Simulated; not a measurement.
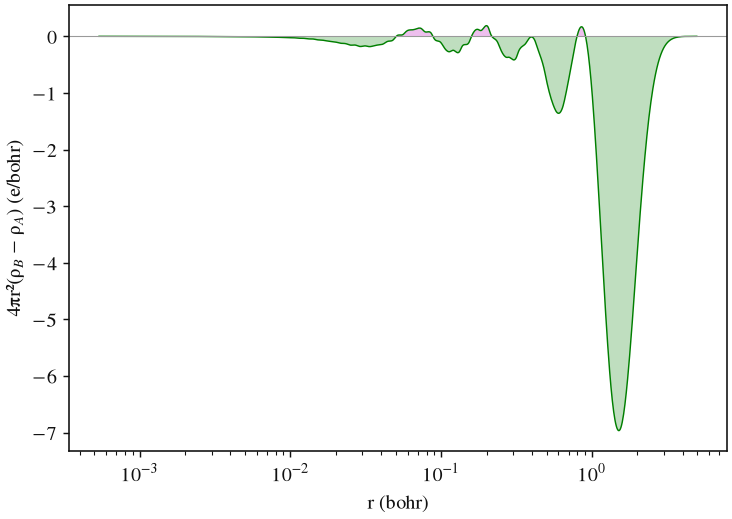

Two charge states of neptunium were computed: Np¹⁴⁺ in [Xe] 4f14 5d10 6s1 (high spin); Np⁷⁺ in [Rn]. Method: non-relativistic Kohn-Sham, PBE, spin-polarised, spherical densities, point nucleus; computed with the in-house radial solver.

The plot shows the radial density of run B less that of run A; on the logarithmic r axis, areas aren't charges.

Question: Which run is A and which is B? Where does the charge move?

Answer: A is Np⁷⁺ in [Rn]; B is Np¹⁴⁺ in [Xe] 4f14 5d10 6s1 (high spin). B holds hardly more charge than A anywhere and 7.0 electrons fewer where it is negative (most at r = 1.5 bohr), a net change of −7. The energy of B less that of A is 1073 eV.

Of two timed runs behind this, the shorter took 0.23 s of wall time and the longer 0.25 s, on one thread (processor not recorded).
